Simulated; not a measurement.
# Se: what a guessed cell relaxes into

The task: take a trial cell of Se to zero force and stress.

Method: DFT PBE, scalar-relativistic, plane waves, PAW.

### 1 The structure to begin with

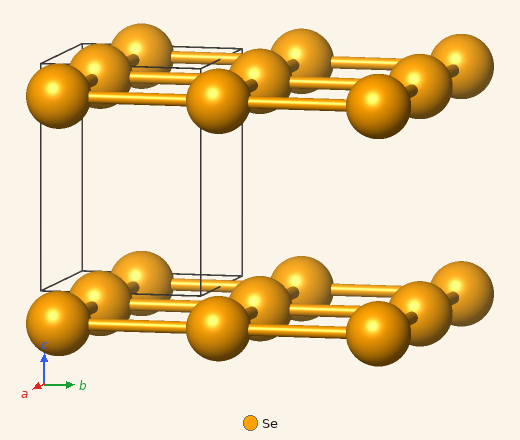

Start, viewed slightly off an axis; selenium orange. 3×3×1 cells are drawn. Atoms on the faces are drawn again on the opposite ones.

As a file:

```cif
data_structure
_symmetry_space_group_name_H-M 'P4/mmm'
_symmetry_Int_Tables_number 123
_cell_length_a 2.6870
_cell_length_b 2.6870
_cell_length_c 3.7271
_cell_angle_alpha 90.000
_cell_angle_beta 90.000
_cell_angle_gamma 90.000
_cell_volume 26.91
loop_
_atom_site_label
_atom_site_type_symbol
_atom_site_symmetry_multiplicity
_atom_site_Wyckoff_symbol
_atom_site_fract_x
_atom_site_fract_y
_atom_site_fract_z
_atom_site_occupancy
Se1 Se 1 c 0.50000 0.50000 0.00000 1
```

The cell is invented: random cell by space group and Wyckoff sites (P4/mmm, No. 123). Its size is a rough estimate.

### 2 Probe: one point on a coarse mesh

input.yaml reads:

```yaml
crystal:
  lattice:
    - [2.68697271, 0.0, 0.0]
    - [0.0, 2.68697271, 0.0]
    - [0.0, 0.0, 3.72712708]
  atoms:
    - { symbol: Se, position: [0.5, 0.5, 0.0] }
basis:
  ecutwfc: 420
kpoints:
  mp_grid: { grid: [6, 6, 6] }
hamiltonian:
  xc: pbe
scf:
  occupations: { method: gaussian, width: 0.1 }
  lower_state_search: "off"
output:
  forces: true
  stress: true
  eigenvalues: true
```

Started as:

```
$ dft run input.yaml --threads 1 --pin off --max-ram 2048MiB --backend cpu --events-out ev --progress --plain --runs-dir out
```

Standard output (excerpt; [...] marks lines left out):

```text
Warning: RAYON_NUM_THREADS=1 ignored (pool sized by the plan → 1); use --threads N
[...]
Pseudopotentials: kind: paw
Pseudopotential: Se, paw, valence charge 16, recommended cutoff 420 eV (normal), Se.paw
Functional definition: PBE
[...]
Crystal: 1 atoms, lattice volume = 26.909 Å³
Basis set: ecut = 420 eV, 529 PW (Γ), exchange–correlation on 36×36×50 points (8 copies of the dense FFT grid, shifted against one another)
Bands: 12, of which v1, the nominal top of the filled ones, is band 8 counted from 1 (7 counted from 0)
Symmetry: 16 space group operations
Space group: P4/mmm (ITA 123), of the structure as read, at distance tolerance 3.0e-5 Å
k-points: 40 of 216
[...]
SCF converged after 6 iterations
Free energy (F): -5468.765002 eV
[...]
E sigma→0 (E₀):  -5468.761086 eV
Entropy (-TS):   -0.007831 eV (-7.831 meV/atom)
Fermi energy:    6.955350 eV
[...]
--- Forces (eV/Å), atoms counted from 1 ---
  atom   1  Se    -0.00000000    -0.00000000     0.00000000
[...]
--- Stress (GPa, compression-positive) ---
       -3.582085       0.000000       0.000000
        0.000000      -3.582085       0.000000
        0.000000       0.000000       0.243701
  P = ⅓ Tr σ = -2.3068 GPa (-23.068 kbar)
--- Band table (eV; the first three rows and the last of 40) ---
  k-point 0: bands = ["-41.4592", "-41.4162", "-41.2249", "-41.2249", "-41.1796", "-8.5350", "4.6173", "10.2036", "10.2036", "11.3517", "16.2465", "17.8469"]
[...]
```

Run time: 1.2 s. Hardware: 1 thread of Arm Neoverse V1, shared host; peak memory 0.26 GiB.

Read-out: pressure -2.3 GPa, largest force 0.00 eV/Å, gap on this mesh none (metal). A guess like this is first relaxed loosely on the coarse mesh.

### 3 Rough relaxation on the coarse mesh

input.yaml: that of step 2 with these lines changed.

```diff
@@ -20 +20,6 @@
   eigenvalues: true
+relax:
+  adjacent_minimum: "off"
+  f_tol: 0.04
+  max_steps: 70
+  cell: { stress_tol: 0.4 }
```

Started as:

```
$ dft run input.yaml --threads 1 --pin off --max-ram 2048MiB --backend cpu --events-out ev --progress --plain --runs-dir out
```

Standard output:

```text
Warning: RAYON_NUM_THREADS=1 ignored (pool sized by the plan → 1); use --threads N
Engine: dft, aarch64-unknown-linux-gnu
[... 3 set-up lines as earlier in the session ...]
  parameter kappa = 0.804
  parameter beta = 0.06672455060314922
  exchange = pbe_x(kappa = kappa, mu = beta*pi^2/3)
  correlation = pbe_c(beta = beta)
Crystal: 1 atoms, lattice volume = 26.909 Å³
Basis set: ecut = 420 eV, 529 PW (Γ), exchange–correlation on 36×36×50 points (8 copies of the dense FFT grid, shifted against one another)
Bands: 12, of which v1, the nominal top of the filled ones, is band 8 counted from 1 (7 counted from 0)
[... 2 set-up lines as earlier in the session ...]
k-points: 40 of 216
Non-local potential: Se, projectors of the file, l = 0: 2, l = 1: 2, l = 2: 3, l = 3: 1
PAW form: soft (Blöchl's): semilocal exchange-correlation on the pseudo side does not see the compensation charge
PAW one-centre angular grid: Se, 590 points (default); XC on 64 Gauss nodes
Initial density: superposition of atomic densities (neutral atoms: chi_scale 0, normalization atom), corrected by the library's trained network
Initial wavefunctions: pseudopotential atomic-orbital guess
Functional: x = pbe(κ = 0.804, μ = 0.2195149727645171), c = pbe(β = 0.06672455060314922)
SCF iter   1: F=—  HF=-5468.768369 eV  |F-HF|=—  |Δ(HF+E_count)|=         —  Δρ=5.41e-3  dr2=1.09e-2  ethr=1.77e-3  ⟨swp⟩=5.2  Hψ=2813  notcnv=0
preconditioner: auto → LDOS  [metal: Δε(μ)=0.051 eV  Ē_g=14.150 eV  σ=0.100 eV  W_gap=0.27  n_scr=6 (ndim 8)  ℏωp=17.5 eV  f_vac=0.116  D(μ)=1.33/eV (n_scr^D=14)  β→1.0]
SCF iter   2: F=—  HF=-5468.764978 eV  |F-HF|=—  |Δ(HF+E_count)|=   3.39e-3  Δρ=2.93e-3  dr2=1.55e-3  ethr=6.80e-5  ⟨swp⟩=2.1  Hψ=1007  notcnv=0  defer=4
SCF iter   3: F=—  HF=-5468.765012 eV  |F-HF|=—  |Δ(HF+E_count)|=   3.39e-5  Δρ=4.22e-4  dr2=6.93e-5  ethr=9.72e-6  ⟨swp⟩=2.0  Hψ=585  notcnv=0  defer=4
SCF iter   4: F=—  HF=-5468.765001 eV  |F-HF|=—  |Δ(HF+E_count)|=   1.12e-5  Δρ=7.84e-5  dr2=8.77e-7  ethr=4.33e-7  ⟨swp⟩=2.0  Hψ=608  notcnv=0  defer=4
iter 5 did not close the SCF: its close was put off for the readings that it lacked (scf_convergence_deferred on its scf_iter line)
SCF iter   5: F=-5468.765002 eV  HF=-5468.765002 eV  |F-HF|=1.11e-10  |Δ(HF+E_count)|=   8.55e-7  Δρ=9.32e-6  dr2=1.01e-8  ethr=5.48e-9  ⟨swp⟩=2.1  Hψ=668  notcnv=0  defer=4
SCF iter   6: F=-5468.765002 eV  HF=-5468.765002 eV  |F-HF|=2.18e-9  |Δ(HF+E_count)|=   1.31e-8  Δρ=3.56e-6  dr2=2.33e-9  ethr=6.30e-11  ⟨swp⟩=2.7  Hψ=1824  notcnv=0
the search or the solves at the SCF's close seem to have found levels that the self-consistency loop had missed (the run counts 1). By its estimate they hold under 1e-12 electrons; where the run keeps them, the occupations were computed again with them
SCF 1 converged in 6 iterations: F = -5468.765002 eV  dr2 = 2.33e-9
relax step   1: F+E_penalty+E_count = -5468.76500160 eV  Δ(F+E_penalty+E_count) = +0.000e0 eV  max|allowed force component| = 0.000e0 eV/Å  Δτ_max = 0.0000 Å  P = -2.307 GPa  Ω = 26.909 Å³  (6 SCF iters, dr2 threshold 1.00e-7 eV, accepted)
Crystal: 1 atoms, lattice volume = 25.791 Å³
Basis set: ecut = 420 eV, 513 PW (Γ), exchange–correlation on 36×36×50 points (8 copies of the dense FFT grid, shifted against one another)
Initial density: handed on by an earlier stage of this run
Initial wavefunctions: those handed on with the density
iter 1 solved again at ethr=6.23e-6 eV; its pass at ethr=3.10e-3 eV (dr2=9.97e-4 eV) is discarded
SCF iter   1: F=—  HF=-5468.773981 eV  |F-HF|=—  |Δ(HF+E_count)|=         —  Δρ=1.80e-3  dr2=9.93e-4  ethr=6.23e-6  ⟨swp⟩=1.8  Hψ=3731  notcnv=0
preconditioner: auto → LDOS  [metal: Δε(μ)=0.045 eV  Ē_g=14.471 eV  σ=0.100 eV  W_gap=0.24  n_scr=6 (ndim 8)  ℏωp=17.9 eV  f_vac=0.109  D(μ)=1.49/eV (n_scr^D=14)  β→1.0]
SCF iter   2: F=—  HF=-5468.773737 eV  |F-HF|=—  |Δ(HF+E_count)|=   2.44e-4  Δρ=6.79e-4  dr2=7.23e-5  ethr=6.20e-6  ⟨swp⟩=2.4  Hψ=779  notcnv=0
SCF iter   3: F=—  HF=-5468.773767 eV  |F-HF|=—  |Δ(HF+E_count)|=   2.94e-5  Δρ=2.59e-4  dr2=2.02e-5  ethr=4.52e-7  ⟨swp⟩=2.0  Hψ=798  notcnv=0
SCF iter   4: F=—  HF=-5468.773746 eV  |F-HF|=—  |Δ(HF+E_count)|=   2.04e-5  Δρ=8.80e-5  dr2=9.25e-7  ethr=1.26e-7  ⟨swp⟩=2.0  Hψ=798  notcnv=0
SCF iter   5: F=-5468.773749 eV  HF=-5468.773749 eV  |F-HF|=8.25e-8  |Δ(HF+E_count)|=   2.42e-6  Δρ=1.75e-5  dr2=3.48e-8  ethr=6.25e-10  ⟨swp⟩=6.0  Hψ=2354  notcnv=0
SCF 2 converged in 5 iterations: F = -5468.773749 eV  dr2 = 3.48e-8
relax step   2: F+E_penalty+E_count = -5468.77374880 eV  Δ(F+E_penalty+E_count) = -8.747e-3 eV  max|allowed force component| = 0.000e0 eV/Å  Δτ_max = 0.0000 Å  P = +1.178 GPa  Ω = 25.791 Å³  energy of the carried Pulay correction = +7.066e-5 eV  (5 SCF iters, dr2 threshold 1.00e-7 eV, accepted)
Crystal: 1 atoms, lattice volume = 26.225 Å³
iter 1 solved again at ethr=6.98e-7 eV; its pass at ethr=3.10e-3 eV (dr2=1.12e-4 eV) is discarded
SCF iter   1: F=—  HF=-5468.775623 eV  |F-HF|=—  |Δ(HF+E_count)|=         —  Δρ=5.58e-4  dr2=1.02e-4  ethr=6.98e-7  ⟨swp⟩=2.0  Hψ=3466  notcnv=0
preconditioner: auto → LDOS  [metal: Δε(μ)=0.034 eV  Ē_g=14.353 eV  σ=0.100 eV  W_gap=0.18  n_scr=6 (ndim 8)  ℏωp=17.8 eV  f_vac=0.117  D(μ)=1.49/eV (n_scr^D=14)  β→1.0]
SCF iter   2: F=—  HF=-5468.775606 eV  |F-HF|=—  |Δ(HF+E_count)|=   1.70e-5  Δρ=1.97e-4  dr2=7.42e-6  ethr=6.40e-7  ⟨swp⟩=2.5  Hψ=781  notcnv=0
SCF iter   3: F=—  HF=-5468.775575 eV  |F-HF|=—  |Δ(HF+E_count)|=   3.02e-5  Δρ=7.96e-5  dr2=1.98e-6  ethr=4.64e-8  ⟨swp⟩=2.0  Hψ=798  notcnv=0
SCF iter   4: F=-5468.775573 eV  HF=-5468.775573 eV  |F-HF|=2.99e-7  |Δ(HF+E_count)|=   2.84e-6  Δρ=2.90e-5  dr2=8.39e-8  ethr=6.25e-10  ⟨swp⟩=3.4  Hψ=2237  notcnv=0
SCF 3 converged in 4 iterations: F = -5468.775573 eV  dr2 = 8.39e-8
relax step   3: F+E_penalty+E_count = -5468.77557281 eV  Δ(F+E_penalty+E_count) = -1.824e-3 eV  max|allowed force component| = 0.000e0 eV/Å  Δτ_max = 0.0000 Å  P = -0.069 GPa  Ω = 26.225 Å³  energy of the carried Pulay correction = +4.438e-5 eV  (4 SCF iters, dr2 threshold 1.00e-7 eV, accepted)
Basis set: ecut = 420 eV, 513 PW (Γ), exchange–correlation on 36×36×54 points (8 copies of the dense FFT grid, shifted against one another)
Initial wavefunctions: pseudopotential atomic-orbital guess (no wavefunctions were taken with the density)
iter 1 solved again at ethr=2.48e-7 eV; its pass at ethr=3.10e-3 eV (dr2=3.96e-5 eV) is discarded
SCF iter   1: F=—  HF=-5468.775555 eV  |F-HF|=—  |Δ(HF+E_count)|=         —  Δρ=3.23e-5  dr2=8.88e-8  ethr=2.48e-7  ⟨swp⟩=2.2  Hψ=3833  notcnv=0
preconditioner: auto → LDOS  [metal: Δε(μ)=0.033 eV  Ē_g=14.356 eV  σ=0.100 eV  W_gap=0.18  n_scr=6 (ndim 8)  ℏωp=17.8 eV  f_vac=0.115  D(μ)=1.50/eV (n_scr^D=14)  β→1.0]
SCF iter   2: F=—  HF=-5468.775527 eV  |F-HF|=—  |Δ(HF+E_count)|=   2.86e-5  Δρ=9.07e-6  dr2=1.73e-8  ethr=5.55e-10  ⟨swp⟩=2.0  Hψ=801  notcnv=0
SCF iter   3: F=—  HF=-5468.775527 eV  |F-HF|=—  |Δ(HF+E_count)|=   7.86e-9  Δρ=5.46e-6  dr2=3.96e-9  ethr=1.08e-10  ⟨swp⟩=2.0  Hψ=798  notcnv=0
SCF iter   4: F=-5468.775527 eV  HF=-5468.775527 eV  |F-HF|=9.02e-10  |Δ(HF+E_count)|=   6.59e-9  Δρ=1.95e-6  dr2=4.79e-10  ethr=4.00e-12  ⟨swp⟩=2.4  Hψ=1799  notcnv=0
SCF 4 converged in 4 iterations: F = -5468.775527 eV  dr2 = 4.79e-10
relax step   4: F+E_penalty+E_count = -5468.77552666 eV  Δ(F+E_penalty+E_count) = +4.615e-5 eV  max|allowed force component| = 0.000e0 eV/Å  Δτ_max = 0.0000 Å  P = -0.068 GPa  Ω = 26.225 Å³  stress off target by 1.61e-1 GPa  SCF on the basis re-selected at this cell (its energy is not comparable with the rows above)  (4 SCF iters)
basis re-selected at this cell: Δ(F+E_penalty+E_count) = +4.615e-5 eV, ΔP = +0.001 GPa vs the last step (what re-selecting the basis moved, of the pressure what is left beyond the Pulay correction that the steps carried, after the strain that the cell walked since its last selection, with what the two solves' SCF thresholds leave and, on support functions, any second-order correction that the steps lacked; it is no measure of the basis error at this ecutwfc). The dense FFT grid was sized anew with the basis: this SCF ran on 18×18×27 points, the steps before it on 18×18×25, so part of this shift can come from that change (see relax.cell in the input reference). This SCF's stress stands 1.61e-1 GPa from its target on what of the cell is left free (relax.cell.stress_tol is 4.00e-1 GPa) and its largest allowed force component is 0.00e0 eV/Å (relax.f_tol is 4.00e-2 eV/Å): within both
SCF converged after 4 iterations
Free energy (F): -5468.775527 eV
Harris-Foulkes:  -5468.775527 eV  (|F-HF|=9.02e-10)
Internal energy: -5468.768033 eV  (E = F + TS)
E sigma→0 (E₀):  -5468.771780 eV
Entropy (-TS):   -0.007494 eV (-7.494 meV/atom)
Fermi energy:    7.339804 eV
--- Per-component energies (eV) ---
  E_band       = -403.932494
  E_kinetic    = 116.760851
  E_local      = -2539.974356  (includes V_loc(G=0)·N_el)
  E_nonlocal   = -594.191534
  E_hartree    = 1246.755669
  E_xc         = -103.352997
  E_vxc        = -97.038965  (∫ρ·V_xc dr)
  E_paw        = -1912.263599  (= ΣΔE_a)
  E_vpaw       = 217.000201  (= ΣTr[D̂ρ^β])
  E_aug_tail   = -0.000611  (compensation charges beyond the density's cutoff)
  E_ewald      = -1682.501455
  E_smearing   = -0.007494  (= −TS)
  E_closure    = -0.000000  (closes the sum)
  Σ components = -5468.775527   (vs F -5468.775527, Δ=0.00e0)
--- Forces (eV/Å), atoms counted from 1 ---
  atom   1  Se    -0.00000000    -0.00000000     0.00000000
  max |Σ_I F_I| component: 9.86e-31 eV/Å
--- Stress (GPa, compression-positive) ---
       -0.161079       0.000000       0.000000
        0.000000      -0.161079       0.000000
        0.000000       0.000000       0.118249
  P = ⅓ Tr σ = -0.0680 GPa (-0.680 kbar)
--- Band table (eV; the first three rows and the last of 40) ---
  k-point 0: bands = ["-41.1442", "-41.0921", "-40.8972", "-40.8972", "-40.8545", "-8.4801", "4.6967", "10.8383", "10.8383", "11.5020", "16.6904", "18.6140"]
  k-point 1: bands = ["-41.1442", "-41.0921", "-40.8972", "-40.8972", "-40.8543", "-8.4150", "3.9027", "10.8785", "10.8785", "13.0059", "16.7698", "18.7640"]
  k-point 2: bands = ["-41.1442", "-41.0921", "-40.8973", "-40.8973", "-40.8540", "-8.2783", "2.7348", "10.9609", "10.9609", "16.2416", "16.9392", "19.1121"]
  k-point 39: bands = ["-41.1208", "-41.0667", "-40.9103", "-40.9103", "-40.8252", "-2.1494", "2.9833", "2.9833", "7.6735", "11.7252", "15.3542", "15.3542"]
--- Relaxed structure (3 steps of the walk, 3 accepted, 1 SCFs on fresh bases) ---
  F+E_penalty+E_count = -5468.77552666 eV   max|allowed force component| = 0.000e0 eV/Å   (the final SCF, on the basis selected at the relaxed cell)
  cell:  # Å, volume = 26.2252 Å³
    - [2.644239801494021, 1.7269118538589299e-34, 0.0]
    - [1.7269118538589299e-34, 2.644239801494021, 0.0]
    - [0.0, 0.0, 3.750742901740796]
  atoms:
    - { symbol: Se, position: [0.5, 0.5, 0.0] }
```

It took 3.9 s on 1 thread of Arm Neoverse V1, shared host; peak memory 0.27 GiB.

The steps of the relaxation:

```csv
step,E - E(step 1) (eV/cell),largest force component (eV/Å),pressure (GPa),volume (Å³)
1,0.0000,0.0000,-2.31,26.91
2,-0.0087,0.0000,1.18,25.79
3,-0.0106,0.0000,-0.07,26.23
4,-0.0105,0.0000,-0.07,26.23
```

Step 1 is the start. Step 4 repeats the geometry before it on a plane-wave basis chosen anew for that cell, so its energy need not be comparable with the rows above.

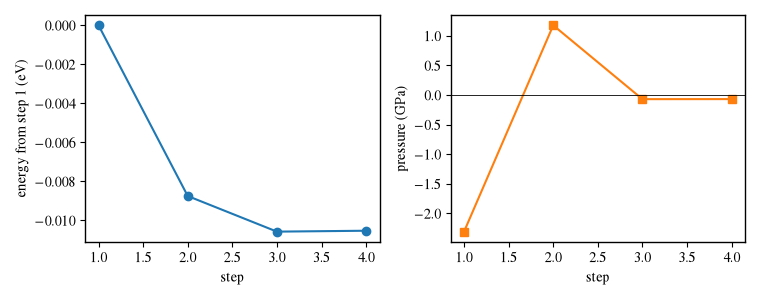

Energy and pressure along the relaxation.

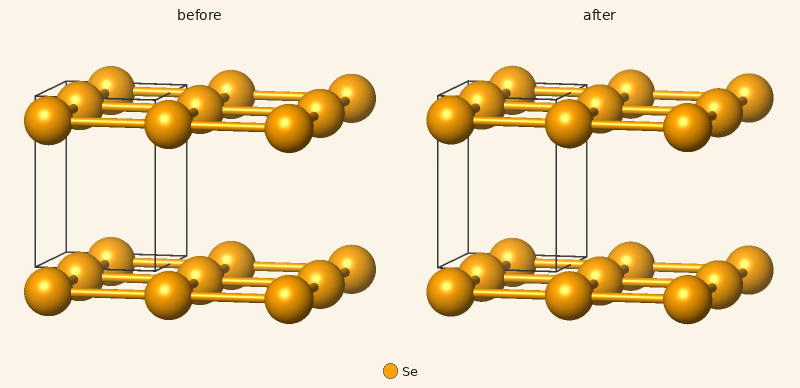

The structure before (left) and after (right) the relaxation, drawn at the same scale. The change is too small to see at this scale.

|  | before | after | change |
| --- | --- | --- | --- |
| a (Å) | 2.687 | 2.644 | -1.6 % |
| b (Å) | 2.687 | 2.644 | -1.6 % |
| c (Å) | 3.727 | 3.751 | +0.6 % |
| volume (Å³/atom) | 26.91 | 26.23 | -2.5 % |
| shortest distance (Å) | 2.687 | 2.644 | -1.6 % |
| space group (0.01 Å) | P4/mmm | P4/mmm | same |

Forces and stress were held to the start's 16 operations: a distortion of lower symmetry was not tested.

(Part 1 of 2 ends here.)
